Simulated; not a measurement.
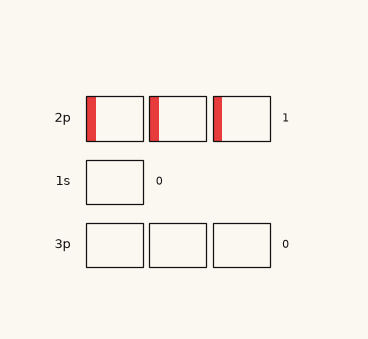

Fig. 1: The outer shells as the input fills them: a box for each of the 2l + 1 orbitals, shaded by the share of the shell that is filled, with the electron count at the right.

## Atomic calculation for He⁺

He⁺, configuration 2p1 1s0 3p0. Level asked for: Dirac Kohn-Sham, HCTH/407, spin-unpolarised, spherical densities, finite nucleus (a radial solver).

## Input file
```
Z 2
configuration 2p1 1s0 3p0
relativity Dirac
functional hcth_407
spin unpolarised
j_filling energy
nucleus finite rms 1.6755 fm
c 137.035999084
```

Energies in input and log are in hartree, lengths in bohr (the nuclear radius in fm).

Hardware: 1 thread of Intel Xeon, 108 GiB of memory available, shared host.

The run was one of a batch that the task file lists, launched with:
```bash
python <driver script> task.json out
```

## Log
```
2p3/2   1   0.0000          -0.50000666
1s1/2   1   0.0000          -2.00010650
3p1/2   1   0.0000          -0.22223406
3p3/2   1   0.0000          -0.22222617
Etot 5.8410474256697495e+25
Ekin 6174308292560.605
Encl -19961054728728.78
Eh 5.84104743707123e+25
Exc -1.1400101683051789e+17
err 3.288968656331301e+19
it 105
```

## What the run reported

- outcome: not converged
- total energy: 58410474256697495241359360.0000 hartree
- kinetic energy: 6174308292560.6055 hartree
- electron–nucleus energy: −19961054728728.7812 hartree
- Hartree energy: 58410474370712298376396800.0000 hartree
- exchange–correlation energy: −114001016830517888.0000 hartree
- SCF iterations: 105

## Diagnosis

The run did not meet its convergence test in 105 iterations, so its last values are not results.

The run behind this lasted 0.42 s of wall time on one thread of Intel Xeon Platinum 8488C. The machine was shared with other jobs, which can slow a run.
